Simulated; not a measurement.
```sh
dft run in.yaml --threads 2 --pin off --events-out ev --progress --plain --max-ram 4352MiB
```

```yaml
crystal:
  periodic: [false, false, false]
  atoms:
    - {symbol: C, position_ang: [-0.439493, 1.114152, -0.970266]}
    - {symbol: Si, position_ang: [0.418972, -0.005833, 0.003095]}
    - {symbol: S, position_ang: [-0.310086, -3.034976, 2.246434]}
    - {symbol: H, position_ang: [0.051957, 1.912136, -1.518960]}
    - {symbol: H, position_ang: [1.029314, -2.945503, 2.340642]}
    - {symbol: H, position_ang: [-1.518677, 1.076212, -1.081601]}
    - {symbol: H, position_ang: [1.898939, 0.201795, 0.037277]}
    - {symbol: H, position_ang: [-0.109867, -1.165686, 0.826253]}
basis:
  gaussian: {orbitals: "def2-TZVPPD.json"}
total_charge: -1
hamiltonian: {xc: {name: B3LYP}, dispersion: d4}
```

Describe the molecule in this file.

Formula CH₅SSi⁻. Judged by distances it falls into 2 fragments: CH4Si, HS. This geometry has Cs symmetry. All atoms lie on one plane. Coordination: 1 C trigonal planar; 1 Si trigonal planar.

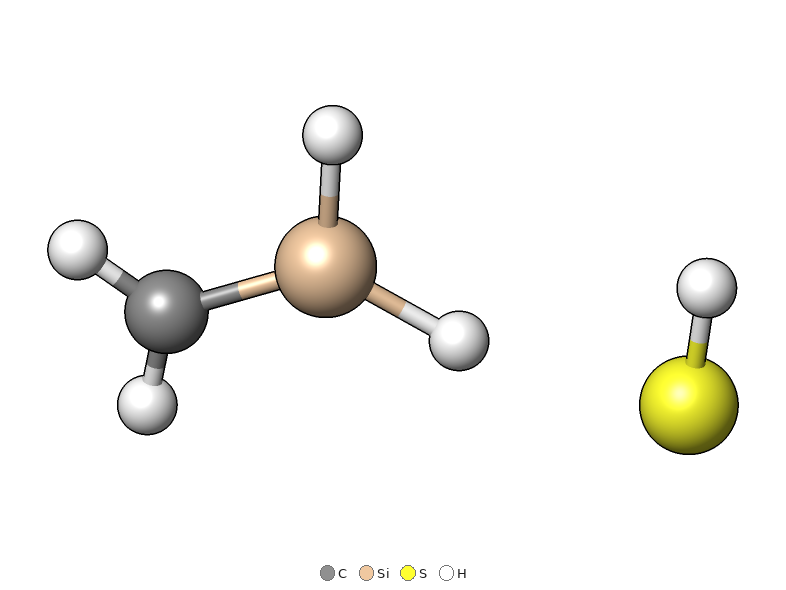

Time and hardware: the B3LYP-D4/def2-TZVPPD run behind this (8 atoms in its input) took 4.1 s on 2 threads of Arm Neoverse V1. The host was shared, so the time is rough. The program was a development build.
